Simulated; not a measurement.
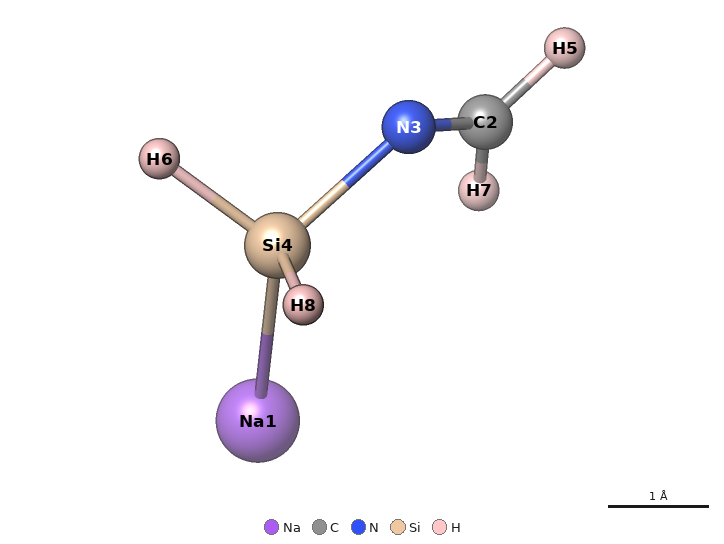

Orthographic view. Depth is shown by fading: the farther an atom, the more it takes the colour of the background. Computed geometry: PBE0-D4/def2-TZVP optimisation. No frequency run is at hand to confirm it as a minimum.

Write a Z-matrix (Å, degrees) in the order of the atom numbers, with these reference atoms: 2 to 1; 3 to 2, 1; 4 to 3, 2, 1; 5 to 2, 3, 4; 6 to 4, 3, 2; 7 to 2, 5, 3; 8 to 4, 6, 3.

```
Na 
C    1   3.918
N    2   1.251   1    79.3
Si   3   1.789   2   123.2   1    -0.2
H    2   1.098   3   121.2   4   180.0
H    4   1.504   3   102.3   2  -127.2
H    2   1.112   5   115.0   3   180.0
H    4   1.504   6   101.6   3   105.5
```

The PBE0-D4/def2-TZVP run behind this (8 atoms in its input) needed 18 s of wall time on 2 threads of Intel Xeon 6975P-C. The host was shared with other jobs. The program was a development build.
